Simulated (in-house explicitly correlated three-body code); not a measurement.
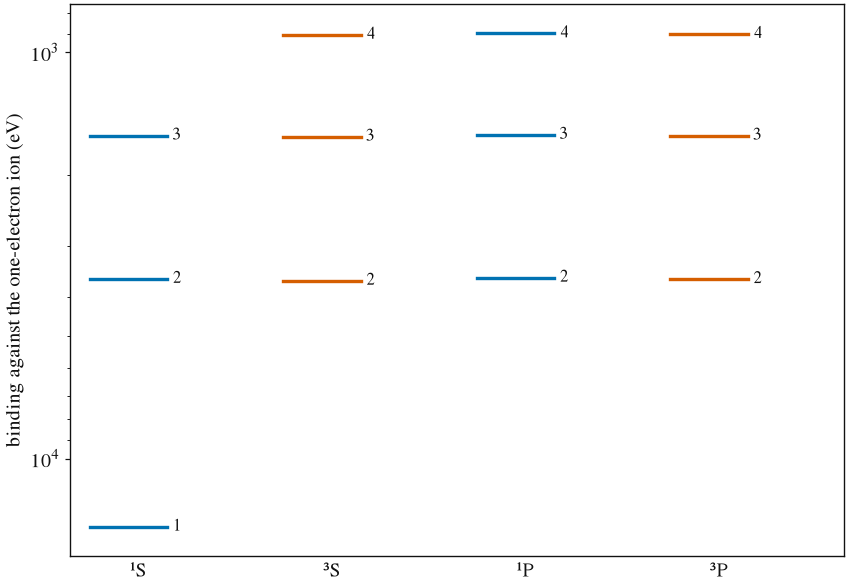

Two electrons around a point charge Z = 33.507. Computed variationally in 260 exponentially correlated functions with an in-house code, non-relativistic, converged to about 10⁻⁸ of the energy. The plot shows the bound S and P states that converged, by term and principal number n, on a logarithmic scale of binding.

Question: Describe the level scheme.

Answer: The ground state is bound by 14.71 keV. The n = 2 states drawn run, from the deepest, 2 ³S (3649 eV), 2 ³P (3615 eV), 2 ¹S (3611 eV), 2 ¹P (3586 eV). Exchange puts 2 ³S below 2 ¹S by 38.2 eV and 2 ³P below 2 ¹P by 28.9 eV. Quantum defects n − (Z − 1)/√(2 E(binding)): 2 ³S 0.015, 2 ³P 0.006, 2 ¹S 0.005, 2 ¹P −0.002.

Time and hardware: the calculation behind this needed 71 s of wall time on one thread of Arm Neoverse N1. The host was shared with other jobs.
